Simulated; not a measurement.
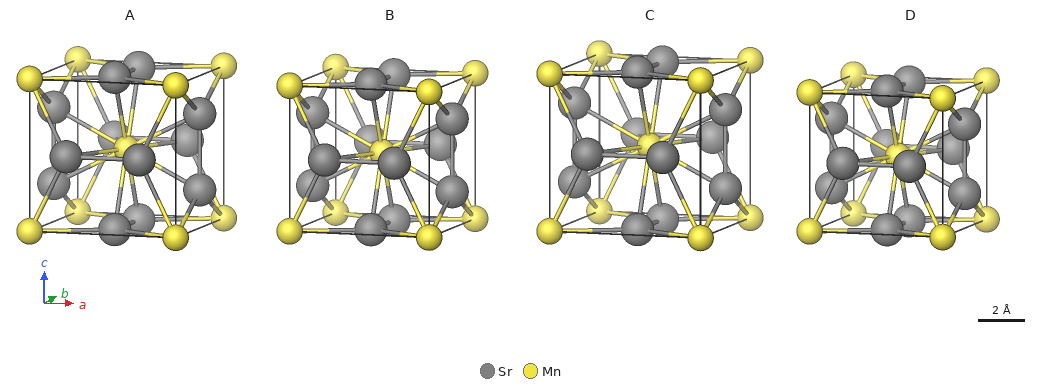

4 geometries from one relaxation of solid Sr$_{3}$Mn (built on the A15_223 type) (coarse preliminary run), in shuffled order. The picture is a ball-and-stick view of the cell of the calculation, seen slightly off an axis.

Case: A15 type (Pm-3n, No. 223).

Computed with DFT PBE, scalar-relativistic, plane waves, PAW. Set-up: plane-wave cutoff 420 eV; k-point mesh 4 × 4 × 4; occupations gaussian; smearing width 0.1 eV; collinear spin; cell and atoms relaxed; force threshold 0.04 eV/Å; at most 70 steps.

> Order the frames from highest to lowest energy.

D, B, A, C. They are steps 0, 1, 2, 6, at +2.696 eV per cell of the calculation, +1.013 eV per cell of the calculation, +0.200 eV per cell of the calculation relative to the last. Over 4 accepted moves (6 points after the start) the energy falls by 2.696 eV per cell of the calculation. All forces vanish by symmetry, so only the cell relaxes. Pressure: 10.34 GPa at the start and 0.13 GPa at the end. At 2 points the geometry stayed and the basis and grid were re-selected for the new cell (energy shift of 48.9 meV per cell of the calculation at most each time). No atom moves by more than 0.005 Å relative to the cell. Cell: a = b = c 6.124 → 6.946 Å (+13.4 %). Volume +46.0 %. Near-neighbour distances that change, for instance: Mn–Sr 3.423 → 3.883 Å, Sr–Sr 3.062 → 3.473 Å. The space group stays Pm-3n (No. 223). The run took 3.9 min on 1 thread of Arm Neoverse V1 (shared host), peak memory 0.72 GiB.
